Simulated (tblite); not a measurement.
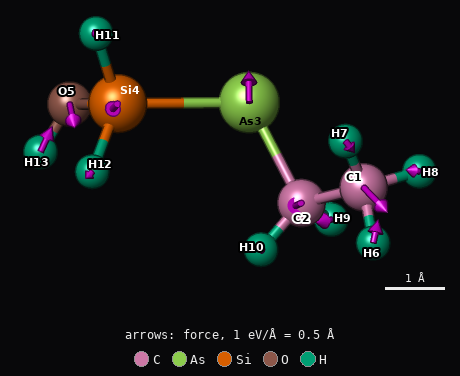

Starting geometry of C₂H₈AsOSi (multiplicity 2) with the computed forces as purple arrows. Style: ball-and-stick. Shown from a free direction.

The calculation used GFN2-xTB geometry optimisation, gas phase in tblite. 

What follows when this structure is relaxed?

It isn't relaxed: the largest force vector, on C1, is 1.75 eV/Å. The final displacements have little in common with the starting forces (cosine between the two patterns 0.12). The atom that moves furthest after the best rigid fit is H13 (1.65 Å). Largest moves by element: H 1.65 Å, As 1.44 Å, Si 0.64 Å, C 0.53 Å, O 0.47 Å. Near-neighbour distances that change, for instance: Si4–O5 1.715 → 1.635 Å, C1–C2 1.493 → 1.525 Å, C1–H6 1.120 → 1.090 Å, C2–As3 1.972 → 1.997 Å. Among the angles between lasting bonds that change: C2–As3–Si4 113.4° → 96.6°, As3–Si4–H11 110.3° → 118.9°, As3–Si4–O5 106.5° → 99.9°. Among other motions, groups turn about As3–Si4 by about 70°, Si4–O5 by about 70°, C2–As3 by about 45°. After 124 geometry steps the energy has fallen by 0.677 eV. The run took 0.72 s on 1 thread of Arm Neoverse V1 (shared host).
